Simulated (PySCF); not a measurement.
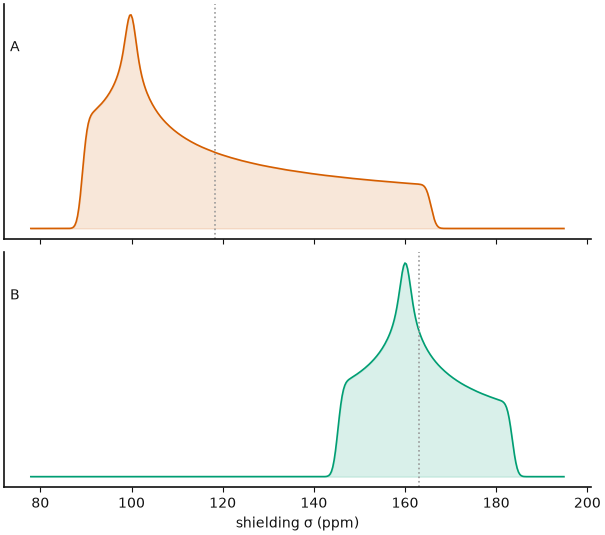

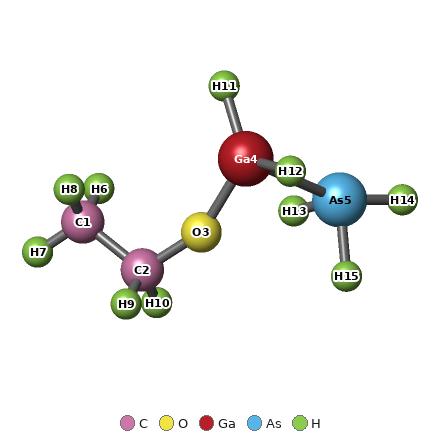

Static powder patterns (¹³C) from GIAO shielding tensors of C₂H₁₀AsGaO, singlet, PBE0/pcSseg-1 in PySCF 2.14.0, at a GFN2-xTB geometry (no frequency check); absolute shielding, one fixed geometry of the isolated molecule without any motion, no dipolar terms. The dotted line is the isotropic value; skew is 3(σiso − σ22)/span.

The panels belong to C1 and C2. Which is which?

panel A: C2, σ11, σ22, σ33 = 89, 100, 166 ppm, isotropic 118, span 76 ppm, skew 0.72; panel B: C1, σ11, σ22, σ33 = 145, 160, 184 ppm, isotropic 163, span 38 ppm, skew 0.23.

Known limits of this run: the tight-binding geometry is rougher than a DFT one and adds to the error; relativity, spin-orbit coupling included, is left out, which matters for Ga and As nuclei and their neighbours; one conformer of a flexible molecule.

Time and hardware: the PBE0/pcSseg-1 NMR shielding run behind this (15 atoms in its input) needed 90 s on one thread (processor not recorded).
